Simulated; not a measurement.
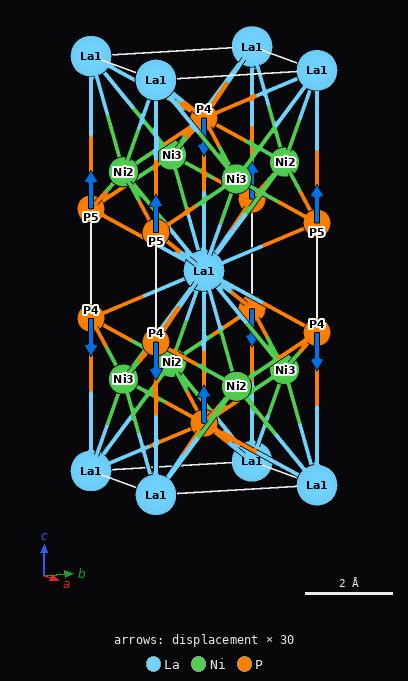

This is a relaxation of a crystal of LaNi2P2 (built on the ThCr2Si2 type). The starting structure is drawn; blue arrows show the displacements (the part carried along by the change of the cell is left out), magnified 30 times.

Style: ball-and-stick. Shown: the conventional cell (2 times the calculation's cell), slightly off an axis. Lengths and directions refer to the drawn axes.

Level of theory: DFT r2SCAN, scalar-relativistic, plane waves, PAW.

The input:
```yaml
crystal:
  lattice:
    - [-2.0043373069, 2.0043373069, 4.8411476036]
    - [2.0043373069, -2.0043373069, 4.8411476036]
    - [2.0043373069, 2.0043373069, -4.8411476036]
  atoms:
    - { symbol: La, position: [0.0, 0.0, 0.0] }
    - { symbol: Ni, position: [0.75, 0.25, 0.5], spin: 0.8 }
    - { symbol: Ni, position: [0.25, 0.75, 0.5], spin: 0.8 }
    - { symbol: P, position: [0.3680457496, 0.3680457496, 0.0] }
    - { symbol: P, position: [0.6319542504, 0.6319542504, 0.0] }
basis:
  ecutwfc: 500
  ecutrho_ratio: 4
kpoints:
  mp_grid: { grid: [10, 10, 10] }
hamiltonian:
  xc: r2scan
scf:
  occupations: { method: gaussian, width: 0.05 }
output:
  forces: true
  stress: true
  eigenvalues: true
  populations: true
magnetization:
  spin_polarized: true
relax:
  f_tol: 0.02
  max_steps: 40
  cell: { stress_tol: 0.2, fix: [volume] }
```

Run as
```bash
dft run input.yaml --threads 4 --pin off --max-ram 8192MiB --backend cpu --events-out ev --progress --plain --runs-dir out
```

> Which element moves most?

Phosphorus: up to 0.031 Å, against 0.000 Å for lanthanum.

> Describe the change and its energy.

The largest moves relative to the cell, 0.031 Å, are those of P4 and P5. P4 goes along −c. La and Ni stay in place. The drawn cell changes at constant volume: a = b 4.009 → 3.997 Å (−0.3 %), c 9.682 → 9.738 Å (+0.6 %). Some distances before and after: Ni2–P4 2.307 → 2.291 Å, La1–P4 3.564 → 3.553 Å, La1–P4 (another image) 3.109 → 3.118 Å, La1–Ni2 3.143 → 3.150 Å. The space group stays I4/mmm (No. 139). The energy falls by 1.3 meV per atom in 3 accepted moves (4 points after the start). Largest force component: 0.21 eV/Å at the start, 0.011 eV/Å at the end. The pressure goes from −1.72 to −0.84 GPa. At 1 point the geometry stayed and the basis and grid were re-selected for the new cell (energy shift of less than 0.05 meV per atom at most each time). The program noted that the starting moments weren't kept. Cost: 2.1 min on 4 threads of Arm Neoverse V2, with other jobs on the host, peak memory 1.3 GiB.
